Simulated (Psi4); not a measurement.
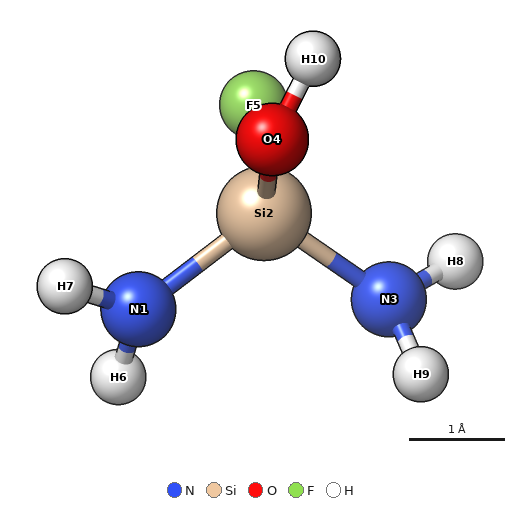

Figure 1. The structure as given in the input (ball-and-stick view, seen at a tilt; atoms are numbered from 1 in the order of the input).

## SiN₂H₅OF: single-point calculation

The run: single-point calculation of SiN₂H₅OF, SMILES N[Si](N)(O)F. Method and program: B3LYP/def2-TZVP, RKS (Psi4 1.11).

The geometry comes from this level: PBE0-D4/def2-TZVP.

## Input file (fh5n2osi.py)
```python
import psi4

psi4.set_memory(1600000000)
psi4.set_num_threads(1)
psi4.set_output_file('run.log', False)

mol = psi4.geometry("""
0 1
N     -0.415800     1.495400    -0.024800
Si     0.063400    -0.096400    -0.298300
N     -0.488700    -1.065100     0.977800
O      1.671000     0.022600    -0.585100
F     -0.553900    -0.827100    -1.586600
H     -1.328300     1.723100     0.327300
H      0.046600     2.272000    -0.464100
H     -0.741200    -2.027100     0.831100
H     -0.238900    -0.873700     1.932500
H      2.068800    -0.674900    -1.106900
symmetry c1
""")

psi4.set_options({
    'basis': 'def2-TZVP',
    'scf_type': 'df',
    'level_shift': 0.5,
})

e, wfn = psi4.energy("b3lyp", molecule=mol, return_wfn=True)
print(f'total energy {e:.8f} hartree = {e * 27.211386:.5f} eV')
```

Launch command:
```bash
python fh5n2osi.py
```

## What the program printed
```
:18:12:52,20 INFO     [psi4.driver.task_planner:259] PLANNING Atomic:  keywords={'LEVEL_SHIFT': 0.5, 'SCF_TYPE': 'DF', 'function_kwargs': {}}
:18:12:52,23 INFO     [psi4.driver.driver:531] Compute energy(): method=b3lyp, basis=def2-tzvp, molecule=default, nre=266.0847175240502

    h
    h
    h

    -----------------------------------------------------------------------

    Memory:     1.5 GiB
    Threads:    1
                ecpint, einsums, f̶o̶r̶t̶e̶, gauxc, gcp, g̶d̶m̶a̶, geometric, g̶p̶u̶_̶d̶f̶c̶c̶,
                i̶n̶t̶e̶g̶r̶a̶t̶o̶r̶x̶x̶, i̶p̶i̶, libefp, m̶d̶i̶, m̶p̶2̶d̶, m̶r̶c̶c̶, ooo,
                o̶p̶e̶n̶f̶e̶r̶m̶i̶o̶n̶p̶s̶i̶4̶, pcmsolver, p̶s̶i̶4̶f̶o̶c̶k̶c̶i̶, p̶s̶i̶x̶a̶s̶,
                p̶y̶e̶i̶n̶s̶u̶m̶s̶, r̶e̶s̶p̶, s̶i̶m̶i̶n̶t̶, s̶n̶s̶m̶p̶2̶,
                v̶2̶r̶d̶m̶_̶c̶a̶s̶s̶c̶f̶

   => Loading Basis Set <=

    Name: DEF2-TZVP
    Role: ORBITAL
    Keyword: BASIS

         ---------------------------------------------------------
                                   SCF
                              RKS Reference
                        1 Threads,   1525 MiB Core
         ---------------------------------------------------------

  ==> Geometry <==

    Molecular point group: c1
    Full point group: C1

    Geometry (in Angstrom), charge = 0, multiplicity = 1:

       Center              X                  Y                   Z               Mass
    ------------   -----------------  -----------------  -----------------  -----------------
         N           -0.469101106170     1.616222817441     0.318584967945    14.003074004430
         SI           0.010098893830     0.024422817441     0.045084967945    27.976926534650
         N           -0.542001106170    -0.944277182559     1.321184967945    14.003074004430
         O            1.617698893830     0.143422817441    -0.241715032055    15.994914619570
         F           -0.607201106170    -0.706277182559    -1.243215032055    18.998403162730
         H           -1.381601106170     1.843922817441     0.670684967945     1.007825032230
         H           -0.006701106170     2.392822817441    -0.120715032055     1.007825032230
         H           -0.794501106170    -1.906277182559     1.174484967945     1.007825032230
         H           -0.292201106170    -0.752877182559     2.275884967945     1.007825032230
         H            2.015498893830    -0.554077182559    -0.763515032055     1.007825032230

  Running in c1 symmetry.

  Rotational constants: A =      0.13658  B =      0.13106  C =      0.11501 [cm^-1]
  Rotational constants: A =   4094.47917  B =   3929.05103  C =   3448.04891 [MHz]
  Nuclear repulsion =  266.084717524050177

  Charge       = 0
  Multiplicity = 1
  Electrons    = 50
  Nalpha       = 25
  Nbeta        = 25

  ==> Algorithm <==

  SCF Algorithm Type is DF.
  DIIS enabled.
  MOM disabled.
  Fractional occupation disabled.
  Guess Type is SAD.
  Energy threshold   = 1.00e-06
  Density threshold  = 1.00e-06
  Integral threshold = 1.00e-12

  ==> Primary Basis <==

  Basis Set: DEF2-TZVP
    Blend: DEF2-TZVP
    Number of shells: 77
    Number of basis functions: 191
    Number of Cartesian functions: 216
    Spherical Harmonics?: true
    Max angular momentum: 3

  ==> DFT Potential <==

   => LibXC <=

    Version 7.1.2

   => Composite Functional: B3LYP <=

    B3LYP Hyb-GGA Exchange-Correlation Functional

    Deriv               =              1
    GGA                 =           TRUE
    Meta                =          FALSE

    Exchange Hybrid     =           TRUE
    MP2 Hybrid          =          FALSE

   => Exchange Functionals <=

    0.0800   Slater exchange
    0.7200         Becke 88

   => Exact (HF) Exchange <=

    0.2000               HF

   => Correlation Functionals <=

    0.1900   Vosko, Wilk & Nusair (VWN5_RPA)
    0.8100   Lee, Yang & Parr

   => LibXC Density Thresholds  <==

    XC_HYB_GGA_XC_B3LYP:  1.00E-15

   => Molecular Quadrature <=

    Radial Scheme          =       TREUTLER
    Pruning Scheme         =           NONE
    Nuclear Scheme         =       TREUTLER

    Blocking Scheme        =         OCTREE
    BS radius alpha        =              1
    Pruning alpha          =              1
    Radial Points          =             75
    Spherical Points       =            302
    Total Points           =         216202
    Total Blocks           =           1652
    Max Points             =            256
    Max Functions          =            186
    Weights Tolerance      =       1.00E-15

   => Loading Basis Set <=

    Name: (DEF2-TZVP AUX)
    Role: JKFIT
    Keyword: DF_BASIS_SCF

  ==> Integral Setup <==

  DFHelper Memory: AOs need 0.149 GiB; user supplied 0.309 GiB.
  SCF_SUBTYPE=INCORE selected. In-core MEM_DF algorithm will be used.
  Using in-core AOs.

  ==> MemDFJK: Density-Fitted J/K Matrices <==

    J tasked:                   Yes
    K tasked:                   Yes
    wK tasked:                   No
    Memory [MiB]:               316
    Algorithm:                 Core
    Schwarz Cutoff:           1E-12
    Mask sparsity (%):       2.2532
    Fitting Condition:        1E-10

   => Auxiliary Basis Set <=

  Basis Set: (DEF2-TZVP AUX)
    Blend: DEF2-UNIVERSAL-JKFIT
    Number of shells: 168
    Number of basis functions: 526
    Number of Cartesian functions: 627
    Spherical Harmonics?: true
    Max angular momentum: 4

  Cached 100.0% of DFT collocation blocks in 0.809 [GiB].

  Minimum eigenvalue in the overlap matrix is 1.6090086211E-03.
  Reciprocal condition number of the overlap matrix is 2.4695431977E-04.
    Using symmetric orthogonalization.

  ==> Pre-Iterations <==

  SCF Guess: Superposition of Atomic Densities via on-the-fly atomic UHF (no occupation information).

   -------------------------
    Irrep   Nso     Nmo
   -------------------------
     A        191     191
   -------------------------
    Total     191     191
   -------------------------

  ==> Iterations <==

                           Total Energy        Delta E     RMS |[F,P]|

   @DF-RKS iter SAD:  -576.71599158208301   -5.76716e+02   0.00000e+00
   @DF-RKS iter   1:  -576.72867577820250   -1.26842e-02   7.30412e-03 ADIIS/DIIS
   @DF-RKS iter   2:  -575.85516495150023    8.73511e-01   1.00139e-02 ADIIS/DIIS/SHIFT
   @DF-RKS iter   3:  -577.21955664388224   -1.36439e+00   3.52638e-03 ADIIS/DIIS
   @DF-RKS iter   4:  -577.43232373904516   -2.12767e-01   6.83091e-04 ADIIS/DIIS
   @DF-RKS iter   5:  -577.43809183711994   -5.76810e-03   2.88401e-04 ADIIS/DIIS
   @DF-RKS iter   6:  -577.43905476538055   -9.62928e-04   5.42700e-05 DIIS
   @DF-RKS iter   7:  -577.43908240338760   -2.76380e-05   1.92148e-05 DIIS
   @DF-RKS iter   8:  -577.43908634041054   -3.93702e-06   1.72653e-06 DIIS
   @DF-RKS iter   9:  -577.43908637956804   -3.91575e-08   3.59706e-07 DIIS
  Energy and wave function converged.

  ==> Post-Iterations <==

   Electrons on quadrature grid:
      Ntotal   =   50.0000069241 ; deviation = 6.924e-06

    Orbital Energies [Eh]
    ---------------------

    Doubly Occupied:

       1A    -66.146823     2A    -24.653373     3A    -19.122230
       4A    -14.291833     5A    -14.291178     6A     -5.300410
       7A     -3.660759     8A     -3.658631     9A     -3.657967
      10A     -1.171513    11A     -1.004450    12A     -0.860275
      13A     -0.840450    14A     -0.566694    15A     -0.516078
      16A     -0.504255    17A     -0.479748    18A     -0.456113
      19A     -0.444702    20A     -0.424730    21A     -0.398528
      22A     -0.363080    23A     -0.339891    24A     -0.275356
      25A     -0.271927

    Virtual:

      26A      0.013637    27A      0.050492    28A      0.053283
      29A      0.089308    30A      0.096510    31A      0.105388
      32A      0.144009    33A      0.155657    34A      0.180497
      35A      0.217792    36A      0.237711    37A      0.251904
      38A      0.259883    39A      0.303116    40A      0.306932
      41A      0.325901    42A      0.356544    43A      0.390971
      44A      0.415669    45A      0.431663    46A      0.457708
      47A      0.462749    48A      0.479484    49A      0.486450
      50A      0.489464    51A      0.505908    52A      0.514207
      53A      0.535329    54A      0.556933    55A      0.567525
      56A      0.606809    57A      0.639149    58A      0.650082
      59A      0.708956    60A      0.730144    61A      0.737534
      62A      0.748639    63A      0.784344    64A      0.922586
      65A      0.961599    66A      0.981998    67A      0.989207
      68A      1.015697    69A      1.020918    70A      1.085024
      71A      1.103138    72A      1.127182    73A      1.157668
      74A      1.168088    75A      1.219781    76A      1.248097
      77A      1.285715    78A      1.337243    79A      1.375043
      80A      1.396174    81A      1.402497    82A      1.444207
      83A      1.515025    84A      1.531123    85A      1.556572
      86A      1.574281    87A      1.607988    88A      1.630263
      89A      1.659930    90A      1.668803    91A      1.707604
      92A      1.717641    93A      1.737364    94A      1.775524
      95A      1.857512    96A      1.899949    97A      1.902808
      98A      1.914358    99A      1.982350   100A      2.002452
     101A      2.030835   102A      2.076100   103A      2.105302
     104A      2.181353   105A      2.192308   106A      2.249123
     107A      2.296319   108A      2.317203   109A      2.369482
     110A      2.394981   111A      2.423048   112A      2.448113
     113A      2.486647   114A      2.522461   115A      2.529611
     116A      2.572476   117A      2.603177   118A      2.621184
     119A      2.677614   120A      2.697723   121A      2.752643
     122A      2.775312   123A      2.810768   124A      2.918077
     125A      3.006960   126A      3.086522   127A      3.250224
     128A      3.258769   129A      3.303598   130A      3.374359
     131A      3.435892   132A      3.478342   133A      3.723291
     134A      3.843445   135A      4.017415   136A      4.095092
     137A      4.130325   138A      4.155573   139A      4.216550
     140A      4.288550   141A      4.319891   142A      4.334013
     143A      4.366770   144A      4.450179   145A      4.513777
     146A      4.658684   147A      4.679613   148A      4.745721
     149A      4.840454   150A      4.850729   151A      4.889437
     152A      5.008275   153A      5.045967   154A      5.053729
     155A      5.096156   156A      5.169961   157A      5.192736
     158A      5.239223   159A      5.273110   160A      5.285536
     161A      5.305446   162A      5.445073   163A      5.491166
     164A      5.701091   165A      5.718591   166A      6.221334
     167A      6.364850   168A      6.410707   169A      6.525745
     170A      6.591799   171A      6.631332   172A      6.696555
     173A      6.868797   174A      6.885290   175A      6.894395
     176A      6.909104   177A      6.936177   178A      6.981105
     179A      7.061377   180A      7.095004   181A      7.292564
     182A      8.362441   183A      8.368414   184A      8.619701
     185A      8.645476   186A      8.802298   187A     12.140477
     188A     31.683795   189A     31.747880   190A     43.465853
     191A     56.910317

    Final Occupation by Irrep:
              A
    DOCC [    25 ]
    NA   [    25 ]
    NB   [    25 ]

  @DF-RKS Final Energy:  -577.43908637956804

   => Energetics <=

    Nuclear Repulsion Energy =            266.0847175240501770
    One-Electron Energy =               -1327.2933452679137645
    Two-Electron Energy =                 528.9722805263055534
    DFT Exchange-Correlation Energy =     -45.2027391620099834
    Empirical Dispersion Energy =           0.0000000000000000
    VV10 Nonlocal Energy =                  0.0000000000000000
    Total Energy =                       -577.4390863795680389

Computation Completed

Properties will be evaluated at   0.000000,   0.000000,   0.000000 [a0]

Properties computed using the SCF density matrix

 Multipole Moments:

 ------------------------------------------------------------------------------------
     Multipole            Electronic (a.u.)      Nuclear  (a.u.)        Total (a.u.)
 ------------------------------------------------------------------------------------

 L = 1.  Multiply by 2.5417464519 to convert [e a0] to [Debye]
 Dipole X            :         -0.1532563            0.1529633           -0.0002930
 Dipole Y            :         -1.7433101            1.6250527           -0.1182573
 Dipole Z            :         -3.7827798            4.2022754            0.4194957
 Magnitude           :                                                    0.4358457

 ------------------------------------------------------------------------------------

	total time  =         12 seconds =       0.20 minutes
```

## Standard output
```
total energy -577.43908638 hartree = -15712.91787 eV
```

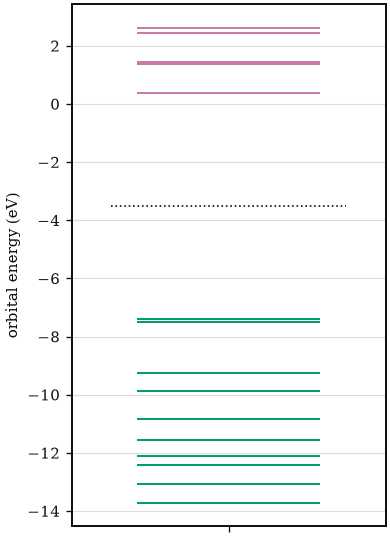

Figure 2. Orbital energies near the frontier; the dotted line parts filled from empty levels, and levels within 0.02 eV of each other stand side by side. Highest filled −7.40 eV, lowest empty 0.37 eV, 7.77 eV apart.

## Summary

| quantity | value |
| --- | --- |
| outcome | converged |
| total energy | −577.439086 hartree |
| basis functions | 191 |
| HOMO | −7.40 eV |
| LUMO | 0.37 eV |
| dipole moment | 1.11 D |
| hardware | 1 thread of AMD EPYC (Zen 3), 192 GiB of memory available, shared host |
| wall time | 14 s |
| peak memory | 1.2 GiB |
